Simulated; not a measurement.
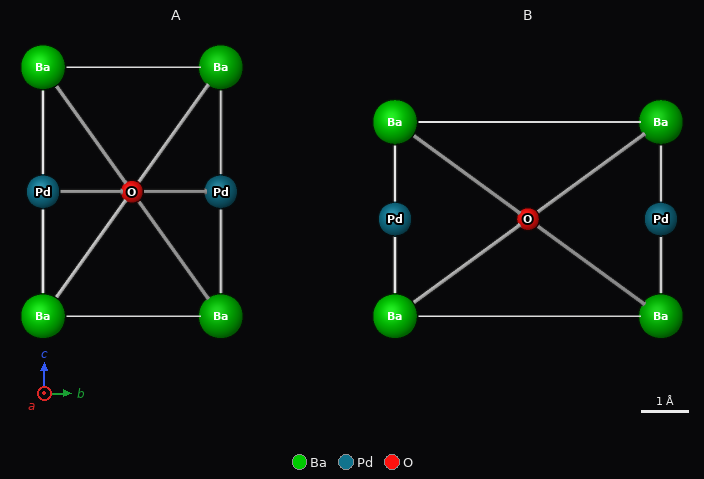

Two geometries of crystalline BaPdO3 (a generated structure, set up in P6/mmm) (coarse preliminary run), drawn at one scale. One is the start of a relaxation, the other its converged end. Style: ball-and-stick. Shown: the cell of the calculation, along the a axis.

Level of theory: DFT PBE, scalar-relativistic, plane waves, PAW. Settings: plane-wave cutoff 420 eV; k-point mesh 3 × 3 × 4; occupations gaussian; smearing width 0.1 eV; collinear spin; cell and atoms relaxed; force threshold 0.04 eV/Å; at most 70 steps.

Which geometry has the lower energy?

Structure A is the relaxed one. The energy falls by 2246 meV per atom in 15 accepted moves (18 points after the start). All forces vanish by symmetry, so only the cell relaxes. Pressure: 8.89 GPa at the start and 0.05 GPa at the end. At 3 points the geometry stayed and the basis and grid were re-selected for the new cell (energy shift of 40.3 meV per atom at most each time). The atoms keep their places relative to the cell (all moves are under 0.005 Å). Cell: a = b 6.645 → 4.442 Å (−33.2 %), c 4.204 → 5.389 Å (+28.2 %). Volume −42.7 %. Some distances before and after: O–Pd 3.323 → 2.221 Å, Ba–Pd 2.102 → 2.695 Å, Ba–O 3.932 → 3.492 Å. New bonds form: O–Pd (3.32 → 2.22 Å). The space group stays P6/mmm (No. 191). The run may lie on a higher electronic state than the lowest, so the end point isn't shown to be the ground-state structure. The run took 2.2 min on 1 thread of Intel(R) Xeon(R) 6975P-C (Granite Rapids), on a shared host, peak memory 0.59 GiB.

Limits of the set-up: the k-point mesh is coarse for a cell with partly filled bands.
